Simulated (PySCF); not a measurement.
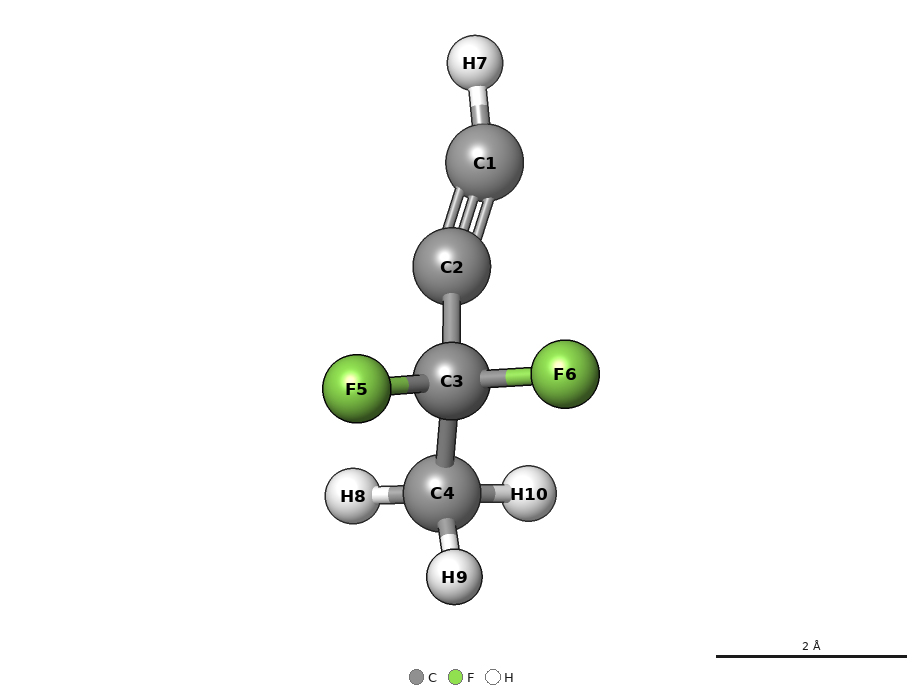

The view is orthographic, and the bar gives the scale. Geometry: a distorted geometry made from a computed GFN2-xTB structure, not a minimum.

Give an XYZ file in the frame of the picture: x to the right, y up, z towards the viewer, origin at the mean of the atomic positions.

```xyz
10
C4H4F2
C    0.30   2.19  -0.64
C   -0.05   1.09  -0.22
C   -0.05  -0.12   0.60
C   -0.15  -1.31  -0.26
F   -1.05  -0.20   1.49
F    1.15  -0.05   1.30
H    0.20   3.24  -0.97
H   -1.09  -1.34  -0.78
H   -0.02  -2.19   0.40
H    0.76  -1.31  -0.92
```

Run time: the PBE0/pcSseg-1 NMR shielding run behind this (10 atoms in its input) needed 9.3 s of wall time on one thread (processor not recorded).
